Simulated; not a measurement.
The calculation's input:

```
crystal:
  periodic: [false, false, false]
  atoms:
    - {symbol: C, position_ang: [0.285945, -0.569465, -1.806807]}
    - {symbol: C, position_ang: [-0.834765, 0.297227, -1.982517]}
    - {symbol: C, position_ang: [-1.171838, 0.726968, -0.745166]}
    - {symbol: O, position_ang: [-0.344997, 0.192998, 0.181754]}
    - {symbol: C, position_ang: [0.535969, -0.593720, -0.477781]}
    - {symbol: H, position_ang: [0.829631, -1.102646, -2.569942]}
    - {symbol: H, position_ang: [-1.322080, 0.561997, -2.907057]}
    - {symbol: H, position_ang: [-1.940031, 1.383434, -0.372005]}
    - {symbol: H, position_ang: [1.265256, -1.097142, 0.135170]}
    - {symbol: Se, position_ang: [0.401364, -0.445118, 3.003302]}
    - {symbol: H, position_ang: [1.300990, -0.232742, 4.143927]}
    - {symbol: H, position_ang: [0.748507, 0.860023, 2.435021]}
basis:
  gaussian: {orbitals: "def2-TZVPPD.json"}
hamiltonian: {xc: pbe0, dispersion: d4}
output: {orbitals: {seedname: orbitals}}
```

Run with:

```sh
dft run in.yaml --threads 2 --pin off --events-out ev --progress --plain --max-ram 32768MiB --backend cuda --devices 0, --max-vram 18GiB
```

Geometry: rigid move from PBE0-D4/def2-TZVP.

Level of theory: RKS PBE0-D4/def2-TZVPPD.

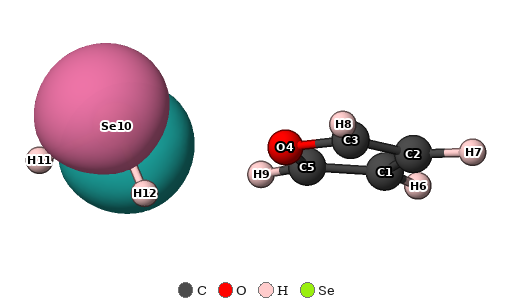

C4H4O···H2Se (SMILES c1ccoc1.[SeH2]). The HOMO−1 at ±0.15 Å⁻³ᐟ² (teal and pink are the two phases), seen from one side.

### Describe this orbital and give its energy.

By Hirshfeld shares it lies mainly on Se10 (90 %); largely a lone pair of Se10. Its energy is −6.98 eV.

The PBE0-D4/def2-TZVPPD run behind this (12 atoms in its input) took 11 s of wall time on one NVIDIA H100 GPU, with 2 threads of AMD EPYC 7R13. The host and GPU were shared, so the time is rough. The program was a development build.
